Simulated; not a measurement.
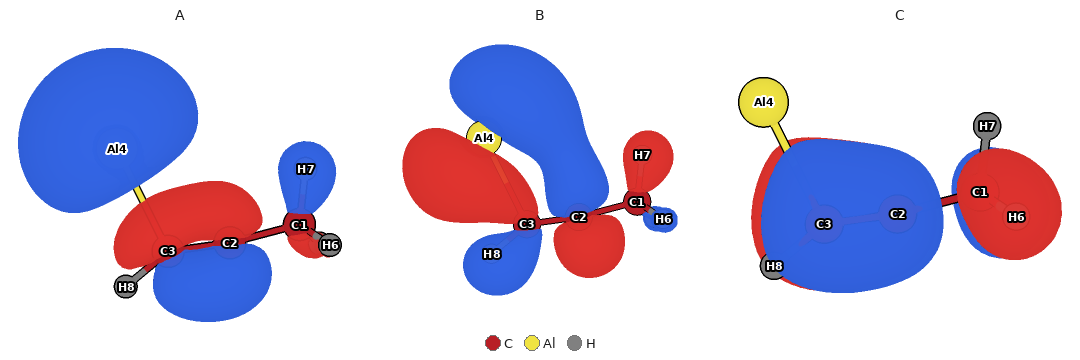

The picture shows: C₃H₄Al (charge +1). Three frontier orbitals at ±0.08 Å⁻³ᐟ² (red and blue are the two phases), in no order.

Geometry: PBE-D3(BJ)/def2-SVP.

Theory: isolated molecule in a Gaussian basis; Kohn-Sham density functional theory, functional PBE0.

```csv
atom,x (Å),y (Å),z (Å)
C,-1.3356,0.7822,0.5116
C,-1.6670,0.2370,-0.7765
C,-1.8962,-0.3633,-1.8457
Al,-1.1523,-2.5161,-1.6592
H,-2.2501,1.1285,1.0381
H,-0.6281,1.6319,0.4077
H,-0.8477,0.0120,1.1521
H,-2.3029,-0.3325,-2.8637
```

Order the three orbitals by energy and name them.

C is the HOMO−1 (−13.49 eV). Its weight (Hirshfeld) is mainly on C3 (about 45 %), C2 (about 30 %) and C1 (about 10 %); π-bonding across C3–C2. A is the HOMO (−12.24 eV). Its weight (Hirshfeld) is mainly on Al4 (about 65 %), C2 (about 15 %) and C3 (about 15 %). B is the LUMO (−7.10 eV). By Hirshfeld shares it lies mainly on Al4 (about 60 %), C2 (about 15 %) and C3 (about 15 %).

What is the HOMO–LUMO gap?

5.14 eV between the orbital energies.

Run time: the run behind this (8 atoms in its input) took 8.4 s of wall time on 2 threads of Intel Xeon at 2.5 GHz (Skylake/Cascade Lake). Command: `dft run input.yaml --threads 2 --pin off --max-ram 4350MiB --events-out events.jsonl --progress --plain --runs-dir runs`. The host was shared, so the time is rough. The program was a development build.
